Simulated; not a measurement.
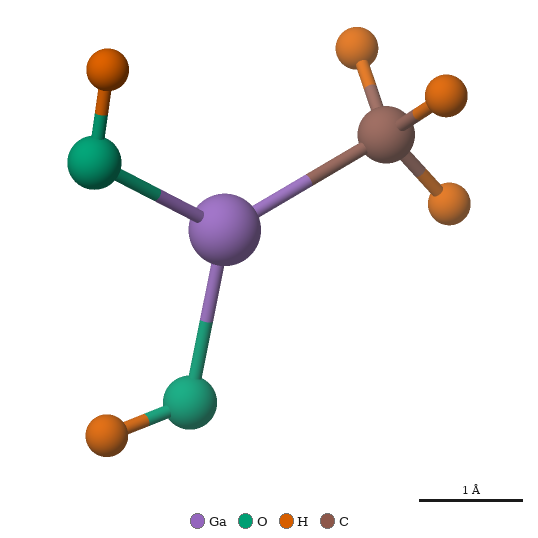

A ball-and-stick model of a molecule. Every bond is drawn as one stick, whatever its order.

The computed structure is the end point of a PBE0-D4/def2-TZVP optimisation.

What does the picture show?

Formula CH5GaO2. Coordination: 1 Ga trigonal planar; 2 O bent; 1 C tetrahedral.

The PBE0-D4/def2-TZVP run behind this (9 atoms in its input) took 49 s of wall time on 4 threads (processor not recorded). The program was a development build.
